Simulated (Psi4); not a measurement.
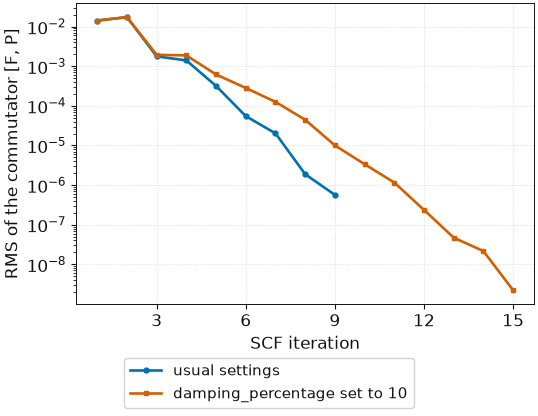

Two SCF runs that differ in one setting.
CH4Se (SMILES C[SeH]); RKS HCTH/407, cc-pVTZ (Psi4 1.11).

How did each SCF end?

“usual settings” converged in 9 iterations. “damping_percentage set to 10” converged in 15 iterations. Damping keeps part of the old density at each step, which slows an SCF that didn't need it. Both end at the same energy within 1 meV.

Timing: of two timed runs behind this (inputs of 6 atoms), the shorter needed 19 s of wall time and the longer 23 s, on one thread of AMD EPYC 9R45 (Zen 5). The hosts were shared with other jobs.
